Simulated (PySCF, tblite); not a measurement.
# C5H10B2F2: geometry, infrared bands and NMR shifts

Wanted: the infrared bands and NMR shifts of C5H10B2F2 (`BC/C(=C\C)CB(F)F`), by calculation.

Programs: tblite 0.8.0 and PySCF 2.14.0, with density-fitted response routines of our own. Each step states its level of theory. These are calculated values for one molecule in the gas phase, unless marked as measured. Atoms count from 0, in the outputs and in this text.

## Step 1: The starting structure

19 atoms, charge 0, multiplicity 1; geometry from: force field or distance geometry start.

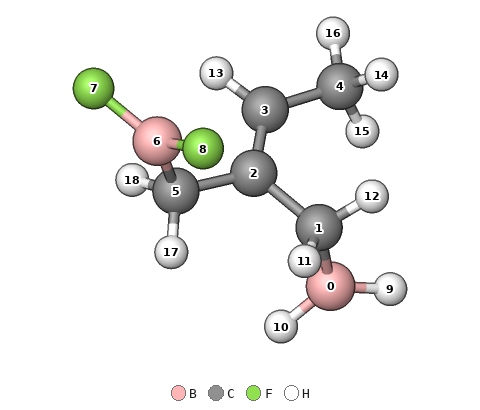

As it starts; boron pink, carbon grey, fluorine green, hydrogen white, atoms numbered; sticks join atoms by distance.

## Step 2: Geometry optimisation with GFN2-xTB

What the job is given:

```
{"job": {"kind": "relax", "xc": "GFN2-xTB", "basis": "xTB"}, "charge": 0, "multiplicity": 1}
B     -1.610100    -1.672500    -0.796600
C     -0.536200    -0.578500    -1.218300
C      0.220700    -0.082000     0.015000
C     -0.280100     0.913500     0.792600
C     -1.584300     1.605900     0.555800
C      1.532000    -0.713500     0.363500
B      2.747300     0.216000    -0.103500
F      3.680900     0.741500     0.879700
F      2.923600     0.526700    -1.497700
H     -2.764100    -1.489700    -1.036700
H     -1.289900    -2.660600    -0.243000
H      0.174900    -1.066500    -1.912900
H     -1.020700     0.252000    -1.747700
H      0.295800     1.219600     1.668600
H     -1.550000     2.155500    -0.419000
H     -2.422300     0.879500     0.556600
H     -1.767000     2.352300     1.356800
H      1.641900    -1.703700    -0.134900
H      1.598100    -0.886300     1.467500
```

Launch:

```console
OMP_NUM_THREADS=1 python probes_run.py task.json out
```

The driver reads the jobs from task.json and runs them one after another.

The log of the run:

```text
step      E/eV     max force
  0    -755.70349    3.651
  1    -756.12409    2.479
  2    -756.25481    3.293
  3    -756.36569    0.767
  4    -756.39318    0.391
  5    -756.41005    0.293
  6    -756.41298    0.163
  7    -756.41726    0.144
  8    -756.41906    0.160
  9    -756.42105    0.105
 10    -756.42228    0.088
 11    -756.42355    0.075
 12    -756.42464    0.114
 13    -756.42569    0.098
 14    -756.42666    0.084
 15    -756.42778    0.087
 16    -756.42911    0.092
 17    -756.43052    0.118
 18    -756.43174    0.111
 19    -756.43261    0.064
 20    -756.43326    0.055
 21    -756.43388    0.064
 22    -756.43455    0.086
 23    -756.43524    0.085
 24    -756.43591    0.060
 25    -756.43656    0.055
 26    -756.43726    0.063
 27    -756.43800    0.067
 28    -756.43866    0.056
 29    -756.43921    0.056
 30    -756.43972    0.062
 31    -756.44031    0.065
 32    -756.44101    0.087
 33    -756.44173    0.084
 34    -756.44247    0.059
 35    -756.44340    0.075
 36    -756.44471    0.082
 37    -756.44631    0.097
 38    -756.44784    0.111
 39    -756.44926    0.100
 40    -756.45081    0.096
 41    -756.45275    0.118
 42    -756.45513    0.119
 43    -756.45759    0.105
 44    -756.45995    0.118
 45    -756.46212    0.125
 46    -756.46218    0.216
 47    -756.46520    0.148
 48    -756.46644    0.114
 49    -756.46843    0.088
 50    -756.47034    0.129
 51    -756.47285    0.165
 52    -756.47523    0.116
 53    -756.47706    0.119
 54    -756.47848    0.153
 55    -756.48008    0.111
 56    -756.48213    0.120
 57    -756.48398    0.097
 58    -756.48677    0.134
 59    -756.49001    0.122
 60    -756.49269    0.142
 61    -756.49384    0.103
 62    -756.49421    0.141
 63    -756.49527    0.071
 64    -756.49589    0.047
 65    -756.49665    0.070
 66    -756.49719    0.065
 67    -756.49773    0.047
 68    -756.49820    0.051
 69    -756.49861    0.060
 70    -756.49899    0.051
 71    -756.49943    0.053
 72    -756.49987    0.042
 73    -756.50020    0.029
 74    -756.50042    0.034
 75    -756.50061    0.028
 76    -756.50086    0.030
 77    -756.50113    0.027
 78    -756.50134    0.026
 79    -756.50148    0.030
 80    -756.50162    0.031
 81    -756.50180    0.030
 82    -756.50200    0.025
 83    -756.50219    0.031
 84    -756.50235    0.025
 85    -756.50253    0.030
 86    -756.50278    0.034
 87    -756.50309    0.038
 88    -756.50340    0.040
 89    -756.50367    0.046
 90    -756.50399    0.051
 91    -756.50441    0.057
 92    -756.50500    0.061
 93    -756.50555    0.059
 94    -756.50588    0.031
 95    -756.50600    0.022
 96    -756.50606    0.016
 97    -756.50611    0.012
 98    -756.50616    0.013
 99    -756.50618    0.011
100    -756.50620    0.009
```

Along the way: (not every step is listed)

```csv
step,energy from step 0 (eV),largest force (eV/Å)
0,0.0000,3.6511
1,-0.4206,2.4787
2,-0.5513,3.2930
3,-0.6622,0.7670
4,-0.6897,0.3914
5,-0.7066,0.2930
6,-0.7095,0.1632
7,-0.7138,0.1441
8,-0.7156,0.1597
16,-0.7256,0.0918
24,-0.7324,0.0601
32,-0.7375,0.0871
40,-0.7473,0.0955
48,-0.7630,0.1143
56,-0.7786,0.1195
64,-0.7924,0.0466
72,-0.7964,0.0416
80,-0.7981,0.0306
88,-0.7999,0.0404
95,-0.8025,0.0222
96,-0.8026,0.0162
97,-0.8026,0.0124
98,-0.8027,0.0132
99,-0.8027,0.0112
100,-0.8027,0.0095
```

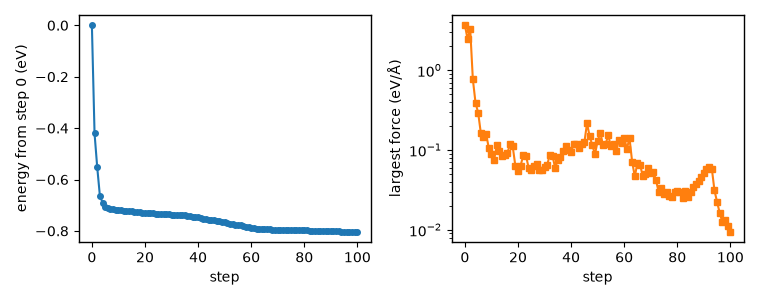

Energy and largest force along the relaxation.

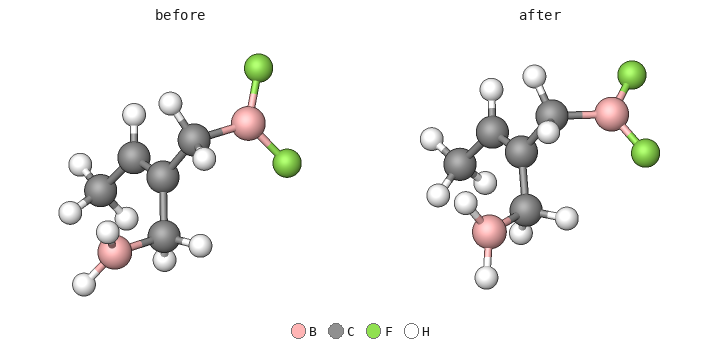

The geometry before (left) and after (right).

Distances of close pairs at the start and the end, largest changes first:

```csv
bond,before (Å),after (Å),change (Å)
B6–F7,1.454,1.318,-0.136
B6–F8,1.439,1.321,-0.118
C2–C3,1.359,1.328,-0.031
C5–H18,1.119,1.089,-0.030
C1–C2,1.530,1.501,-0.029
C4–H14,1.120,1.091,-0.028
C2–C5,1.497,1.521,+0.024
B0–H9,1.193,1.169,-0.024
```

The final coordinates are the input of the step that follows.

## Step 3: Infrared spectrum with GFN2-xTB

What the job is given:

```
{"job": {"kind": "ir", "xc": "GFN2-xTB", "basis": "xTB"}, "charge": 0, "multiplicity": 1}
B     -1.362859    -1.761607    -0.986755
C     -0.506798    -0.450420    -1.112387
C      0.165915     0.014791     0.146368
C     -0.321048     0.964792     0.936110
C     -1.603562     1.704418     0.702096
C      1.463351    -0.701864     0.487424
B      2.628895    -0.053639    -0.354658
F      3.470613     0.834600     0.134473
F      2.813427    -0.299260    -1.639816
H     -2.038741    -2.084837    -1.884021
H     -1.321203    -2.423136    -0.023779
H      0.265344    -0.668959    -1.859394
H     -1.094595     0.360721    -1.546768
H      0.231617     1.248921     1.820918
H     -1.479764     2.458149    -0.077514
H     -2.396232     1.025434     0.392558
H     -1.917431     2.212117     1.610263
H      1.335554    -1.757755     0.244985
H      1.657713    -0.613219     1.555511
```

The log of the run:

```text
mode    cm-1     km/mol
  1      26.5      0.11
  2      37.5      0.73
  3      42.3      0.11
  4      53.9      0.44
  5      91.1      1.71
  6     139.4      2.54
  7     201.4      1.09
  8     231.1      0.68
  9     260.6      0.08
 10     283.3      1.56
 11     381.1      0.50
 12     426.6     31.99
 13     481.4     11.85
 14     506.9     23.05
 15     582.4     20.26
 16     626.2     36.34
 17     744.0     21.49
 18     766.6      2.38
 19     807.7     15.97
 20     849.0     26.84
 21     872.0    164.32
 22     898.5      1.54
 23     968.2     15.44
 24    1027.6     21.01
 25    1038.3     14.58
 26    1071.7     16.04
 27    1089.4     23.50
 28    1147.2      3.39
 29    1191.5     86.86
 30    1199.1      9.00
 31    1219.2     70.92
 32    1251.2    117.19
 33    1259.6    357.61
 34    1280.5    401.12
 35    1332.8     18.01
 36    1407.0      2.56
 37    1433.7     26.13
 38    1458.6      3.76
 39    1489.2      3.36
 40    1497.0      1.52
 41    1728.0     10.95
 42    2643.3     98.03
 43    2677.4    131.48
 44    2928.7     12.91
 45    2978.8     39.42
 46    2982.4     11.22
 47    2988.5     18.35
 48    3014.9     23.26
 49    3018.2     19.67
 50    3045.5     24.00
 51    3066.2     60.39
```

The strongest bands and the atoms that carry them (share of the mass-weighted mode):

```csv
cm⁻¹,km/mol,atoms
872,164.3,"H10 21 %, B0 19 %, H9 16 %"
1192,86.9,"H9 28 %, H10 25 %, B0 14 %, H12 11 %"
1219,70.9,"H18 29 %, C5 25 %, H17 23 %"
1251,117.2,"H12 25 %, C1 23 %, B6 17 %, H11 14 %"
1260,357.6,"B6 52 %, F8 12 %, H12 11 %"
1280,401.1,"B6 66 %, F7 17 %"
2643,98.0,"H10 49 %, H9 47 %"
2677,131.5,"H9 45 %, H10 43 %, B0 11 %"
```

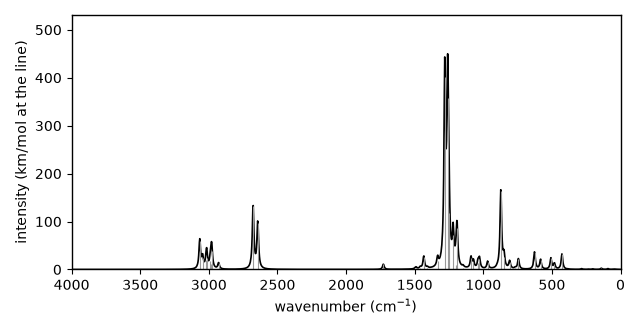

The infrared spectrum from these modes, unscaled. Lines are broadened to a width of 14 cm⁻¹ (Lorentzian).

## Step 4: Shielding tensors: PBE0/pcSseg-1

The job, as its differences from that of step 3:

```diff
@@ -1,2 +1,2 @@
-{"job": {"kind": "ir", "xc": "GFN2-xTB", "basis": "xTB"}, "charge": 0, "multiplicity": 1}
+{"job": {"kind": "nmr", "xc": "PBE0", "basis": "pcSseg-1"}, "charge": 0, "multiplicity": 1}
 B     -1.362859    -1.761607    -0.986755
```

With the program's defaults for keys left out, this is: GIAO PBE0/pcSseg-1 NMR shielding, non-relativistic, gas phase.

The log of the run:

```text
coarse grid: 15976 points
cycle   1  E = -445.3202545383  dE =  9.054e-01  |g| = 7.028e-01  |ddm| = 3.789e+00
cycle   2  E = -445.2769428667  dE =  4.331e-02  |g| = 9.142e-01  |ddm| = 1.023e+00
cycle   3  E = -445.4147777357  dE = -1.378e-01  |g| = 7.673e-02  |ddm| = 5.646e-01
cycle   4  E = -445.4157893348  dE = -1.012e-03  |g| = 3.569e-02  |ddm| = 8.601e-02
cycle   5  E = -445.4160601728  dE = -2.708e-04  |g| = 1.273e-02  |ddm| = 3.922e-02
cycle   6  E = -445.4160971014  dE = -3.693e-05  |g| = 3.327e-03  |ddm| = 1.273e-02
cycle   7  E = -445.4160997285  dE = -2.627e-06  |g| = 4.095e-04  |ddm| = 3.085e-03
final grid: 155384 points
cycle   8  E = -445.4770000480  dE = -9.269e-05  |g| = 8.527e-03  |ddm| = 4.261e-02
cycle   9  E = -445.4769974505  dE =  2.597e-06  |g| = 9.129e-03  |ddm| = 1.628e-02
cycle  10  E = -445.4770189257  dE = -2.148e-05  |g| = 7.888e-04  |ddm| = 8.785e-03
cycle  11  E = -445.4770190414  dE = -1.158e-07  |g| = 4.076e-04  |ddm| = 1.107e-03
cycle  12  E = -445.4770190791  dE = -3.763e-08  |g| = 1.155e-04  |ddm| = 3.972e-04
cycle  13  E = -445.4770190825  dE = -3.368e-09  |g| = 2.849e-05  |ddm| = 1.349e-04
cycle  14  E = -445.4770190826  dE = -1.927e-10  |g| = 5.414e-06  |ddm| = 2.725e-05
converged SCF energy = -445.4770190826

GIAO shielding tensors (ppm)
atom      isotropic    diamagn.    paramagn.     s11        s22        s33       span
  0 B        6.394     192.617    -186.223    -73.425    -35.445    128.053    201.477
  1 C      145.201     252.490    -107.290    118.629    154.814    162.158     43.529
  2 C       43.236     264.119    -220.883    -72.605     53.755    148.558    221.163
  3 C       61.268     255.833    -194.564    -42.835     80.449    146.192    189.027
  4 C      170.799     249.072     -78.273    157.518    169.672    185.208     27.690
  5 C      158.778     253.282     -94.504    144.274    151.183    180.877     36.603
  6 B       74.416     193.377    -118.962     53.201     79.893     90.153     36.952
  7 F      242.695     466.114    -223.418     78.053    296.341    353.691    275.638
  8 F      244.922     469.024    -224.103     74.769    296.933    363.064    288.295
  9 H       23.507      29.756      -6.249     15.823     26.700     27.999     12.176
 10 H       23.639      30.199      -6.561     14.201     27.974     28.741     14.540
 11 H       29.558      31.986      -2.428     23.227     31.555     33.892     10.665
 12 H       28.617      33.008      -4.391     23.449     29.976     32.427      8.978
 13 H       26.052      35.014      -8.963     23.071     25.027     30.058      6.987
 14 H       29.919      30.160      -0.241     25.461     28.241     36.053     10.592
 15 H       30.311      31.496      -1.185     25.839     30.181     34.912      9.073
 16 H       30.043      28.856       1.187     25.750     28.111     36.269     10.519
 17 H       29.867      32.079      -2.212     27.000     28.290     34.310      7.310
 18 H       29.596      32.476      -2.880     26.270     28.216     34.302      8.032
```

Run time: 93 s. Hardware: 1 thread of Intel Xeon at 2.50GHz, shared host; peak memory 0.91 GiB.

The references, computed at this level on geometries of the same kind, shield at (ppm): 1H TMS 31.72, 13C TMS 186.9, 19F CFCl3 170.9, 11B BF3·OEt2 100.1. Their shielding less the atom's gives the shift. The references are single molecules in the gas phase. Atoms listed in one row are averaged.

```csv
atoms,environment,σ (ppm),δ (ppm),δ scaled to CDCl3
C2,fully substituted alkene carbon,43.2,143.7,138.3
C3,alkene CH,61.3,125.7,120.7
C1,allylic sp3 CH2 bonded to B,145.2,41.7,38.8
C5,allylic sp3 CH2 bonded to B,158.8,28.1,25.6
C4,allylic methyl carbon,170.8,16.1,13.8
"H9, H10",hydrogen on a boron bonded to C,23.57,8.14,–
H13,hydrogen on an alkene CH,26.05,5.67,5.45
"H11, H12",hydrogen on an allylic sp3 CH2 bonded to B,29.09,2.63,2.58
"H17, H18",hydrogen on an allylic sp3 CH2 bonded to B,29.73,1.99,1.98
"H14, H15, H16",hydrogen on an allylic methyl carbon,30.09,1.63,1.64
B0,"boron bonded to C, 2 H",6.4,93.7,–
B6,"boron bonded to C, 2 F",74.4,25.7,–
"F7, F8",fluorine bonded to B,243.8,-72.9,–
```

The scaled column applies a straight-line fit of computed shieldings to shifts measured in CDCl3, and one for carbons that bear F (root-mean-square error 0.16 ppm for H, 1.9 ppm for C).

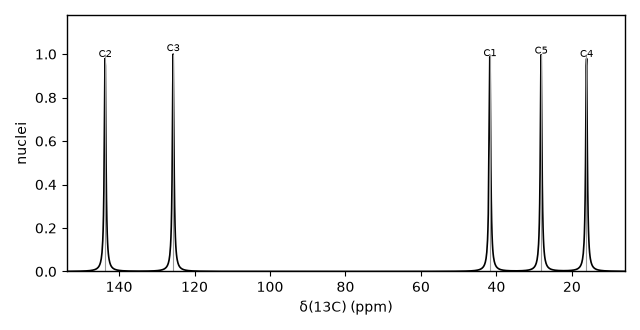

13C lines at the computed shifts, without couplings. Lines are broadened to a width of 0.51 ppm (Lorentzian).

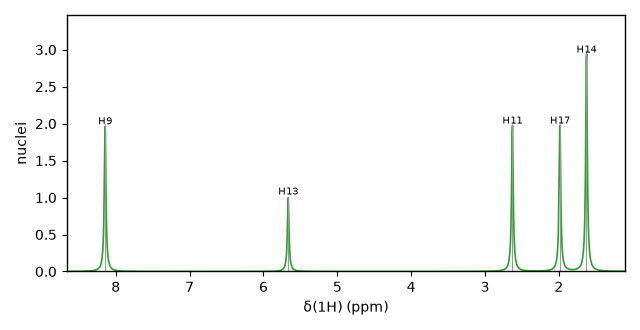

1H lines at the computed shifts, without couplings. Lines are broadened to a width of 0.03 ppm (Lorentzian).

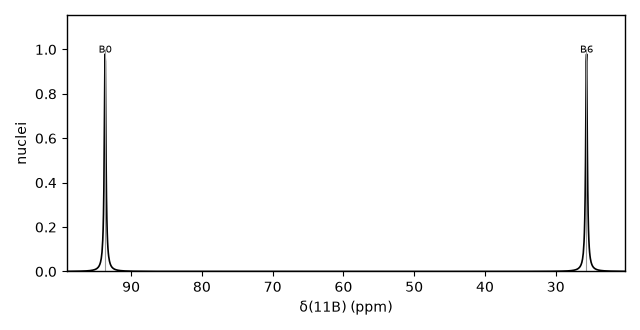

11B lines at the computed shifts, without couplings. Lines are broadened to a width of 0.27 ppm (Lorentzian).

Charges from the same density, by scheme (e):

```csv
atoms,Mulliken,IAO,Hirshfeld,ESP fit
B0,0.20,0.08,0.17,0.41
C1,-0.37,-0.42,-0.14,-0.20
C2,-0.39,0.03,0.01,0.01
C3,-0.14,-0.18,-0.06,-0.02
C4,-0.22,-0.43,-0.12,-0.57
C5,-0.32,-0.46,-0.15,-0.67
B6,0.78,0.74,0.32,0.81
"F7, F8",-0.29,-0.32,-0.14,-0.31
```

IAO charges:

B0 0.08; C1 -0.42; C2 0.03; C3 -0.18; C4 -0.43; C5 -0.46; B6 0.74; F7 -0.31; F8 -0.32; H9 0.01; H10 0.01; H11 0.18; H12 0.16; H13 0.14; H14 0.15; H15 0.14; H16 0.15; H17 0.16; H18 0.16

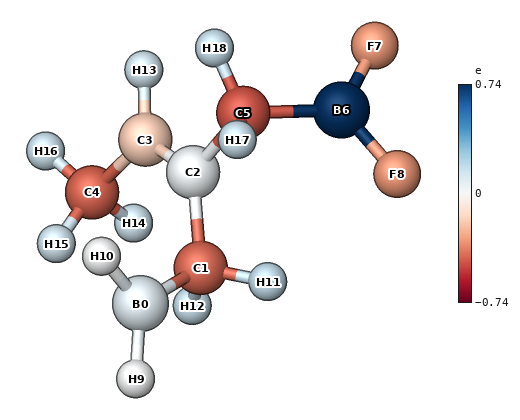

IAO charges, as colours on the atoms.

Mayer bond orders: B0–C1 0.99, C1–C2 1.04, C2–C3 1.89, C3–C4 1.07, C2–C5 1.04, C5–B6 0.95, B6–F7 1.14, B6–F8 1.09.

Orbitals, density, ELF and potential are computed afterwards from the orbital file.

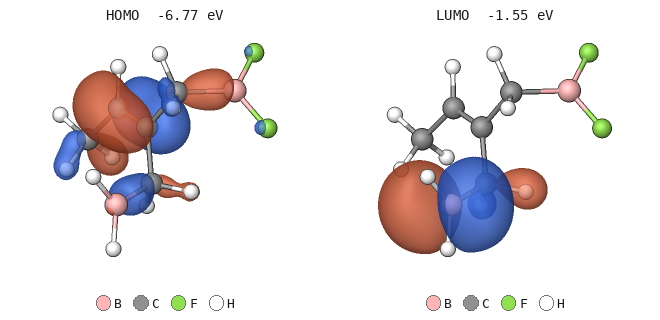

Frontier orbitals at PBE0/pcSseg-1; each surface holds 70 % of the orbital's density, blue and red mark the sign.

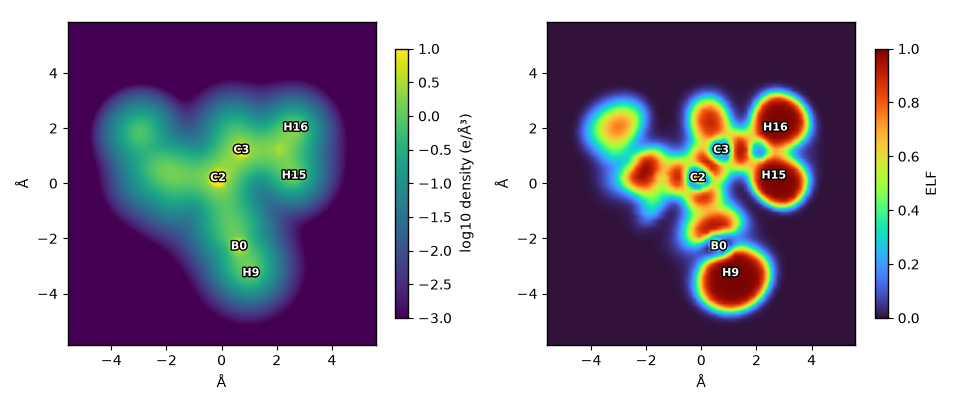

Density (left) and ELF (right) in a plane through or near 6 of the atoms.

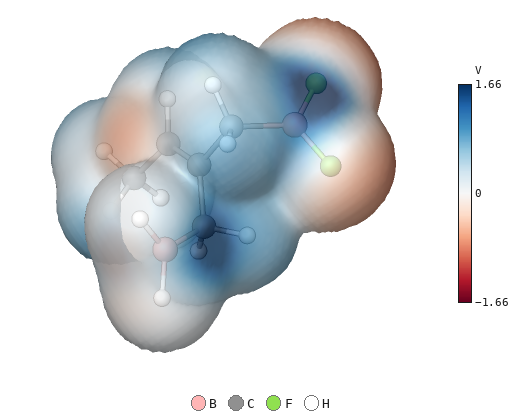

The potential that a unit positive charge feels on the 0.002 e/bohr³ surface, from -0.80 V near F7 to 1.66 V near B0.

## Step 5: What came out

| quantity | value |
| --- | --- |
| strongest single infrared mode (GFN2-xTB) | 1280 cm⁻¹, 401 km/mol |
| zero-point energy (GFN2-xTB) | 89.7 kcal/mol |
| 13C shifts against TMS (PBE0/pcSseg-1) | 143.7, 125.7, 41.7, 28.1, 16.1 ppm |
| 1H shifts against TMS (PBE0/pcSseg-1) | 8.14, 5.67, 2.63, 1.99, 1.63 ppm |
| 11B shifts against BF3·OEt2 (PBE0/pcSseg-1) | 93.7, 25.7 ppm |
| 19F shifts against CFCl3 (PBE0/pcSseg-1) | -72.9 ppm |
| surface potential, least and greatest | -0.80 V and 1.66 V |

What this shows: Relaxing lowered the energy by 0.803 eV in 100 steps; the bonded pair that moved most is B6–F7, from 1.454 to 1.318 Å. No mode is imaginary among the 51: a minimum at this level. The strongest single mode, at 1280 cm⁻¹, moves mainly B6. GFN2-xTB is a fitted tight-binding method: band positions and strengths are rough. Its intensities can rank the bands wrongly. At PBE0/pcSseg-1: Shielding is most anisotropic at F7, F8 (span 282 ppm, paramagnetic term -224 ppm). By nearest atom (PBE0/pcSseg-1), the HOMO sits on C2, C3 about 32 % each and the LUMO on B0 51 %; H9, H10 about 15 % each.
